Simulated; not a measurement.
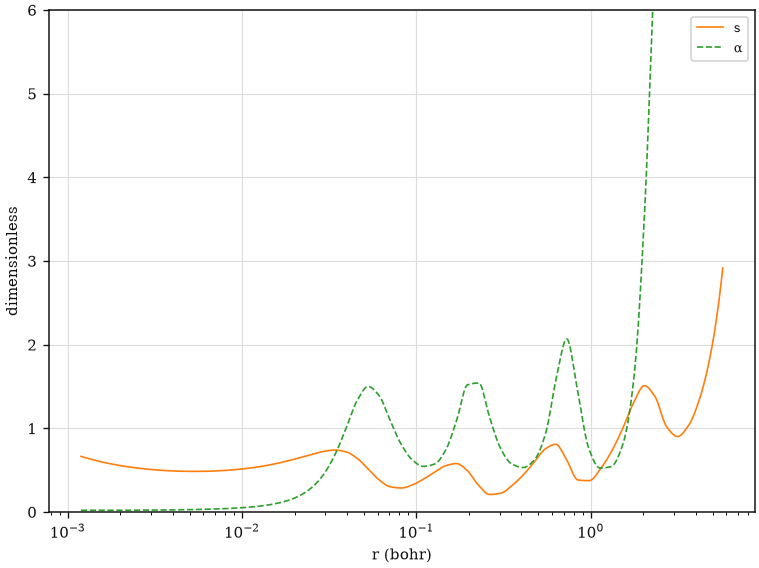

Mo³⁺ (Z = 42, 39 electrons); electrons: [Kr] 4d1 4f2. Level of theory: scalar-relativistic Kohn-Sham, exchange-only r2SCAN, spin-unpolarised, spherical densities, finite nucleus. Computed with the in-house radial solver.

The plot shows the reduced density gradient s and the kinetic indicator α = (τ − τW)/τunif, the ingredients of GGAs and meta-GGAs.

### Describe it and give its main numbers.

s starts near 0.67 at the inner end, has maxima between the shells at r = 0.034 bohr (0.74), 0.17 bohr (0.58), 0.63 bohr (0.81) and 2.0 bohr (1.51), and grows in the tail, to 2.9 at 5.7 bohr. α peaks at r = 0.053 bohr (1.5), 0.23 bohr (1.5), 0.73 bohr (2.1) and 2.7 bohr (8.0), where shells overlap, and is small where one s orbital dominates. In the tail α rises again, to 13.5 at the end, as it does where the highest occupied level has l > 0.

The run behind this took 0.09 s (wall time) on one thread (processor not recorded).
